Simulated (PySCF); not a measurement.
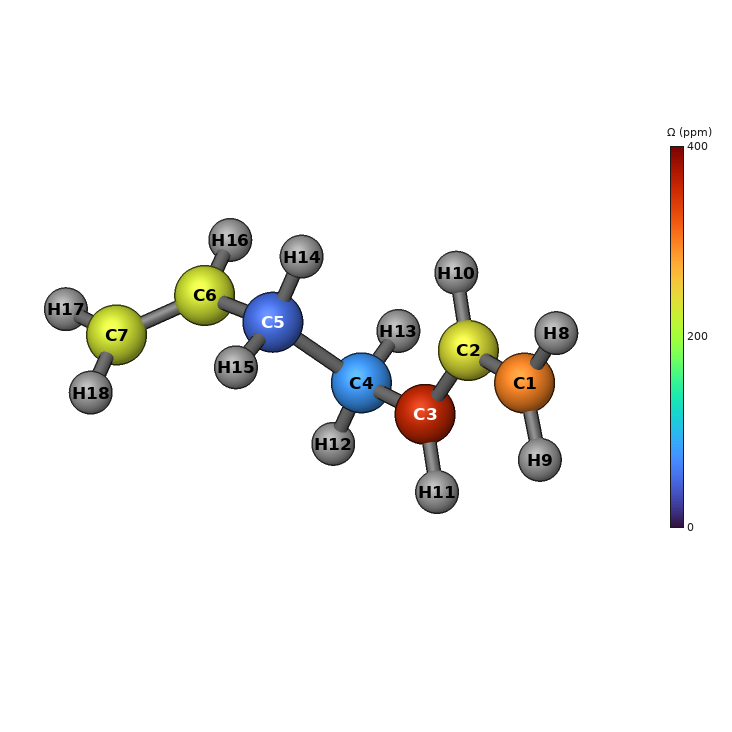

The C atoms are coloured by the span of their shielding tensor. State: charge +1, singlet. Geometry: an image of a reaction path computed with GFN2-xTB, not a minimum. Properties computed with GIAO PBE0/pcSseg-1 NMR shielding, non-relativistic, gas phase (PySCF 2.14.0). Principal shieldings σ11 ≤ σ22 ≤ σ33, span Ω = σ33 − σ11, skew κ = 3(σiso − σ22)/Ω.

Which C atom has the most anisotropic shielding?

Answer. C3, with a span of 356 ppm.

Give the shielding tensors of the C atoms.

```
atom     σ11     σ22    σ33   σiso      Ω      κ
  C1  −133.9   −77.7  161.5  −16.7  295.4   0.62
  C2   −70.1     9.3  166.9   35.4  237.0   0.33
  C3  −210.2  −138.5  145.5  −67.7  355.7   0.60
  C4    83.8   133.5  164.8  127.4   81.0  −0.23
  C5   102.8   147.9  156.0  135.6   53.3  −0.70
  C6   −75.8    49.5  154.3   42.7  230.1  −0.09
  C7   −72.9    46.2  157.7   43.7  230.6  −0.03
```

Shieldings and span in ppm.

Timing: the PBE0/pcSseg-1 NMR shielding run behind this (18 atoms in its input) took 20 s (wall time) on one thread of Arm Neoverse V1, with a peak memory of 0.78 GiB. The host was shared with other jobs, which can slow a run.
